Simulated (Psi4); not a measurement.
Geometry relaxation of CoCl2

The run: geometry relaxation of CoCl2, multiplicity 4, SMILES [Cl][Co][Cl]. Method and program: TPSS/STO-3G, UKS, dispersion D3(BJ) (Psi4 1.11).

The run did not end well. The geometry comes from this level: GFN2-xTB.

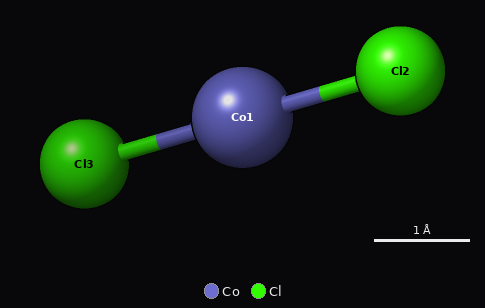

**Figure 1.** The structure as given in the input (ball-and-stick view, seen at a tilt; atoms are numbered from 1 in the order of the input). Sticks mark near contacts. Bond lengths as drawn: Cl–Co 1.95 Å.

## The input (run.py)
```python
import numpy as np
from ase.calculators.psi4 import Psi4
from ase.io import read
from ase.optimize import FIRE

atoms = read('cl2co.xyz')
calc = Psi4(atoms=atoms, method='tpss-d3(bj)', basis='STO-3G', memory='1600MB', num_threads=1, charge=0, multiplicity=4, label='cl2co', reference='uks')
atoms.calc = calc

opt = FIRE(atoms)
done = opt.run(fmax=0.02, steps=60)
print('converged:', done)
for s, p in zip(atoms.symbols, atoms.positions):
    print(f'{s:2s} {p[0]:12.6f} {p[1]:12.6f} {p[2]:12.6f}')
```

## File cl2co.xyz
```
3
Cl2Co
Co     0.000170     0.000100     0.000230
Cl    -0.014970    -0.018740     1.947170
Cl     0.014790     0.018640    -1.947410
```

Launch command:
```bash
python run.py
```

## What the program printed
```
gradient() will perform analytic gradient computation.

   => Loading Basis Set <=

    Name: STO-3G
    Role: ORBITAL
    Keyword: BASIS

   => TPSS-D3(BJ): Empirical Dispersion <=

        s6 =       1.000000
        s8 =       1.943500
        a1 =       0.453500
        a2 =       4.475200

         ---------------------------------------------------------
                                   SCF
                              UKS Reference
                        1 Threads,   1525 MiB Core
         ---------------------------------------------------------

  ==> Geometry <==

    Molecular point group: c1
    Full point group: C1

    Geometry (in Angstrom), charge = 0, multiplicity = 4:

       Center              X                  Y                   Z               Mass
    ------------   -----------------  -----------------  -----------------  -----------------
         CO           0.001367276179     0.000798226984     0.000081722274    58.933194290000
         CL          -0.016208844640    -0.019584489046     1.970328397007    34.968852682000
         CL           0.013904566790     0.018239232843    -1.970466123992    34.968852682000

  Running in c1 symmetry.

  Rotational constants: A =  61865.75432  B =      0.06207  C =      0.06207 [cm^-1]
  Rotational constants: A = 1854688655.25880  B =   1860.94213  C =   1860.94026 [MHz]
  Nuclear repulsion =  285.327206897551889

  Charge       = 0
  Multiplicity = 4
  Electrons    = 61
  Nalpha       = 32
  Nbeta        = 29

  ==> Algorithm <==

  SCF Algorithm Type is DF.
  DIIS enabled.
  MOM disabled.
  Fractional occupation disabled.
  Guess Type is SAD.
  Energy threshold   = 1.00e-08
  Density threshold  = 1.00e-08
  Integral threshold = 1.00e-12

  ==> Primary Basis <==

  Basis Set: STO-3G
    Blend: STO-3G
    Number of shells: 18
    Number of basis functions: 36
    Number of Cartesian functions: 37
    Spherical Harmonics?: true
    Max angular momentum: 2

  ==> DFT Potential <==

   => LibXC <=

    Version 7.1.2

   => Composite Functional: TPSS-D3BJ2B <=

    TPSS Meta-GGA XC Functional

    Deriv               =              1
    GGA                 =           TRUE
    Meta                =           TRUE

    Exchange Hybrid     =          FALSE
    MP2 Hybrid          =          FALSE

   => Exchange Functionals <=

    1.0000   XC_MGGA_X_TPSS

   => Correlation Functionals <=

    1.0000   XC_MGGA_C_TPSS

   => LibXC Density Thresholds  <==

    XC_MGGA_C_TPSS:  1.00E-15
    XC_MGGA_X_TPSS:  1.00E-15

   => Molecular Quadrature <=

    Radial Scheme          =       TREUTLER
    Pruning Scheme         =           NONE
    Nuclear Scheme         =       TREUTLER

    Blocking Scheme        =         OCTREE
    BS radius alpha        =              1
    Pruning alpha          =              1
    Radial Points          =             75
    Spherical Points       =            302
    Total Points           =          61268
    Total Blocks           =            536
    Max Points             =            252
    Max Functions          =             33
    Weights Tolerance      =       1.00E-15

   => Loading Basis Set <=

    Name: (STO-3G AUX)
    Role: JKFIT
    Keyword: DF_BASIS_SCF

  ==> Integral Setup <==

  DFHelper Memory: AOs need 0.007 GiB; user supplied 1.012 GiB.
  SCF_SUBTYPE=INCORE selected. In-core MEM_DF algorithm will be used.
  Using in-core AOs.

  ==> MemDFJK: Density-Fitted J/K Matrices <==

    J tasked:                   Yes
    K tasked:                    No
    wK tasked:                   No
    Memory [MiB]:              1036
    Algorithm:                 Core
    Schwarz Cutoff:           1E-12
    Mask sparsity (%):      11.2654
    Fitting Condition:        1E-10

   => Auxiliary Basis Set <=

  Basis Set: (STO-3G AUX)
    Blend: DEF2-UNIVERSAL-JKFIT
    Number of shells: 134
    Number of basis functions: 520
    Number of Cartesian functions: 687
    Spherical Harmonics?: true
    Max angular momentum: 6

  Cached 100.0% of DFT collocation blocks in 0.106 [GiB].

  Minimum eigenvalue in the overlap matrix is 1.5703581037E-01.
  Reciprocal condition number of the overlap matrix is 8.0420449322E-02.
    Using symmetric orthogonalization.

  ==> Pre-Iterations <==

  SCF Guess: Superposition of Atomic Densities via on-the-fly atomic UHF (no occupation information).

   -------------------------
    Irrep   Nso     Nmo
   -------------------------
     A         36      36
   -------------------------
    Total      36      36
   -------------------------

  ==> Iterations <==

                           Total Energy        Delta E     RMS |[F,P]|

   @DF-UKS iter SAD: -2277.87325493830667   -2.27787e+03   0.00000e+00
   @DF-UKS iter   1: -2271.54583783686076    6.32742e+00   4.74180e-02 DIIS/ADIIS
   @DF-UKS iter   2: -2263.81110240650150    7.73474e+00   1.19695e-01 ADIIS
   @DF-UKS iter   3: -2273.84271092610470   -1.00316e+01   4.26885e-02 DIIS/ADIIS
   @DF-UKS iter   4: -2278.04845631001399   -4.20575e+00   6.40172e-03 DIIS/ADIIS
   @DF-UKS iter   5: -2276.49732786808272    1.55113e+00   3.04490e-02 DIIS/ADIIS
   @DF-UKS iter   6: -2276.61004607770792   -1.12718e-01   2.92905e-02 DIIS/ADIIS
   @DF-UKS iter   7: -2277.73752244216530   -1.12748e+00   1.66353e-02 DIIS/ADIIS
   @DF-UKS iter   8: -2277.65620016259936    8.13223e-02   1.84470e-02 DIIS/ADIIS
   @DF-UKS iter   9: -2277.76237691999177   -1.06177e-01   1.60931e-02 DIIS/ADIIS
[... 81 lines of further cycles ...]
   @DF-UKS iter  91: -2278.11082821824311   -9.39018e-04   7.35609e-04 DIIS/ADIIS
   @DF-UKS iter  92: -2278.11149636955406   -6.68151e-04   1.53642e-04 DIIS/ADIIS
   @DF-UKS iter  93: -2278.11126748660126    2.28883e-04   4.47203e-04 DIIS/ADIIS
   @DF-UKS iter  94: -2278.11148777747076   -2.20291e-04   1.59598e-04 DIIS/ADIIS
   @DF-UKS iter  95: -2278.11118823028437    2.99547e-04   5.11363e-04 DIIS/ADIIS
   @DF-UKS iter  96: -2278.11152528104822   -3.37051e-04   3.88738e-05 DIIS
   @DF-UKS iter  97: -2278.11152510924148    1.71807e-07   7.00855e-06 DIIS
   @DF-UKS iter  98: -2278.11152066334444    4.44590e-06   4.04486e-05 DIIS
   @DF-UKS iter  99: -2278.11152660137486   -5.93803e-06   5.31140e-06 DIIS
   @DF-UKS iter 100: -2278.11150849732485    1.81041e-05   1.23053e-04 DIIS/ADIIS

PsiException: Could not converge SCF iterations in 100 iterations.

  Failed to converge.
```

## Standard output
```
Memory set to   1.490 GiB by Python driver.
  Threads set to 1 by Python driver.

  Memory set to   1.490 GiB by Python driver.
  Threads set to 1 by Python driver.
      Step     Time          Energy          fmax
FIRE:    0 17:26:25   -61990.483637        2.320014
Traceback (most recent call last):
  [frames left out]
psi4.driver.p4util.exceptions.SCFConvergenceError: Could not converge SCF iterations in 100 iterations.
```

## Outcome

| quantity | value |
| --- | --- |
| outcome | not converged |
| basis functions | 36 |
| hardware | 1 thread of Intel Xeon (Sapphire Rapids), 176 GiB of memory available, shared host |
| wall time | 62 s |
| peak memory | 0.4 GiB |

## What went wrong

The run did not converge: “psi4.driver.p4util.exceptions.SCFConvergenceError: Could not converge SCF iterations in 100 iterations.” Its last values are not results.
